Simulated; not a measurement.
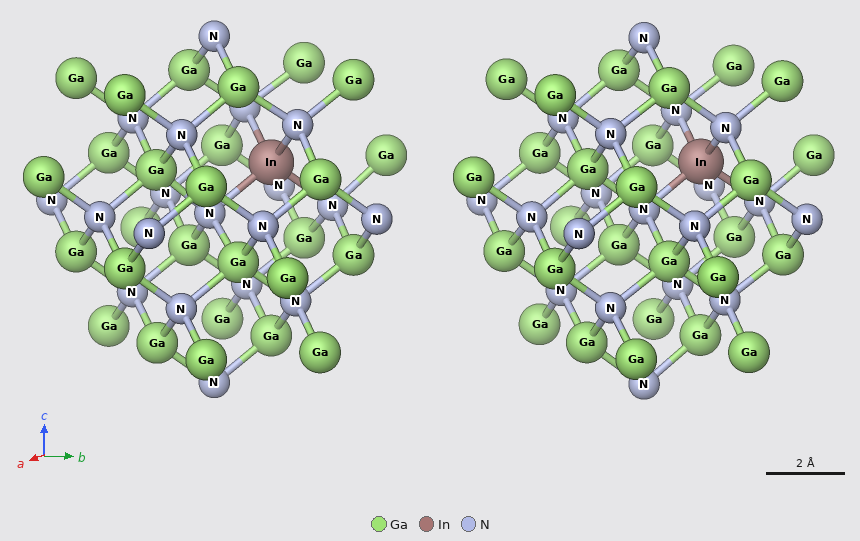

Two geometries of a defect cell of composition Ga$_{31}$InN$_{32}$, drawn at one scale. One is the start of a relaxation, the other its converged end. A ball-and-stick model of the atoms within 5.0 Å of the atom that moves most (axes of the cell of the calculation (origin shifted)), seen slightly off an axis.

Level of theory: DFT, PBEsol, PAW, plane waves. (plane-wave cutoff 420 eV; k-point mesh 1 × 1 × 1; mesh shifted by (0.25, 0.25, 0.25); no spin polarisation; atoms relaxed in a fixed cell; force threshold 0.03 eV/Å; at most 80 steps)

> Which one is relaxed?

The left one is the relaxed one. Over 3 accepted moves (4 points after the start) the energy falls by 1.665 eV per cell of the calculation. The largest force component goes from 2.5 to 0.0085 eV/Å. The line search rejected the trial step at point 3 of the run. The largest move is that of an N atom, 0.17 Å along [1 −1 −1]. By element the largest moves are N 0.17 Å, Ga 0.08 Å, In 0.03 Å. The lattice vectors keep their values. Near-neighbour distances that change, for instance: In–N 1.924 → 2.103 Å, In–N 1.958 → 2.102 Å, In–N 2.002 → 2.102 Å, Ga–N 1.861 → 1.930 Å. Among the angles between lasting bonds that change: Ga–N–Ga 107.3° → 112.8°, Ga–N–In 111.7° → 106.1°, N–Ga–N 109.8° → 105.5°.

Cost: a run of the PBEsol relaxation behind this (64 atoms in its input) needed 4.7 s of wall time on one NVIDIA GB200 GPU, with 8 threads of Arm Neoverse V2. The command was `dft run in.yaml --threads 8 --pin off --max-ram 118750MiB --runs-dir r --events-out ev --progress --plain --backend cuda --devices 0, --max-vram 170GiB`. The host was shared, and the program was a development build.
